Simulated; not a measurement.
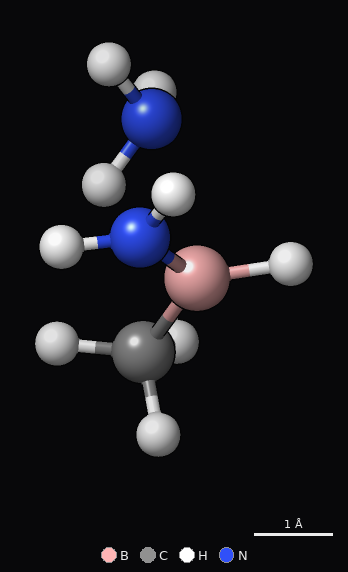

CH$_{9}$BN$_{2}$, before the relaxation. A ball-and-stick model, seen from a free direction.

The run was meant to prepare an end point of a later path (reaction) calculation, from a guessed geometry; whether the relaxed structure still is that end point isn't judged here.

The calculation used an electronic-structure code, RKS PBE/def2-SVP.

Input file:
```yaml
crystal:
  periodic: [false, false, false]
  atoms:
    - { symbol: B, position_ang: [-0.059291, 0.262325, 0.203408] }
    - { symbol: C, position_ang: [-0.101717, 0.382046, 1.792651] }
    - { symbol: H, position_ang: [-1.067413, 0.069739, 2.249417] }
    - { symbol: H, position_ang: [0.720317, -0.181733, 2.278748] }
    - { symbol: H, position_ang: [0.050161, 1.447519, 2.078546] }
    - { symbol: H, position_ang: [0.99656, 0.312161, -0.403243] }
    - { symbol: "N", position_ang: [-1.243073, 0.26358, -0.557436] }
    - { symbol: H, position_ang: [-2.181456, 0.256078, -0.153407] }
    - { symbol: H, position_ang: [-1.244182, 0.256674, -1.577059] }
    - { symbol: "N", position_ang: [0.00364, -2.456941, 0.632176] }
    - { symbol: H, position_ang: [-0.783665, -2.866454, 0.105437] }
    - { symbol: H, position_ang: [0.43749, -3.2414, 1.14312] }
    - { symbol: H, position_ang: [-0.444969, -1.868993, 1.369841] }
basis:
  gaussian: { orbitals: def2-SVP }
hamiltonian:
  xc: pbe
relax:
  f_tol: 0.03
  max_steps: 50
```

Launched with:
```bash
dft run input.yaml --threads 2 --pin off --max-ram 3072MiB --backend cpu --events-out ev --progress --plain --runs-dir out
```

**What does the optimiser find from here?**

The atom that moves furthest after the best rigid fit is H13 (1.51 Å). Largest moves by element: H 1.51 Å, N 0.42 Å, C 0.38 Å, B 0.18 Å. Among the contacts that change: B1–C2 1.594 → 1.575 Å, N10–H13 1.045 → 1.030 Å. Bond angles that change, for instance: B1–C2–H4 112.3° → 107.7°, B1–C2–H5 108.9° → 111.6°, H3–C2–H5 106.3° → 108.4°. Among other motions, groups turn about B1–C2 by about 30°. Over 20 accepted moves (22 points after the start) the energy falls by 2.85 kcal/mol. Largest force component: 0.5 eV/Å at the start, 0.017 eV/Å at the end. The line search rejected the trial steps at points 7, 12 of the run, counted from 0. The run took 29 s on 2 threads of AMD EPYC 7B13 (Zen 3), on a shared host, peak memory 0.15 GiB.

The structure at the end:

```xyz
13

B    -0.0781    0.4324    0.2637
C    -0.1488    0.7618    1.8028
H    -1.1768    0.8798    2.2061
H     0.3372   -0.0756    2.3503
H     0.4322    1.6744    2.0522
H     0.9891    0.4059   -0.3312
N    -1.2252    0.1345   -0.4975
H    -2.1724    0.1628   -0.1144
H    -1.1983   -0.0582   -1.4989
N     0.0218   -2.7654    0.9223
H    -0.5525   -2.1549    0.3207
H     0.5083   -3.3970    0.2698
H    -0.6541   -3.3659    1.4163
```

After the run, drawn alike:

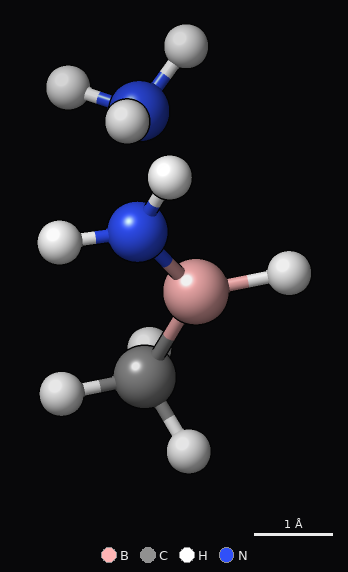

Limits of the set-up: the start holds two separate molecules, 2.2 Å apart at their closest, whose relative position is a soft coordinate and is computed without a dispersion correction.
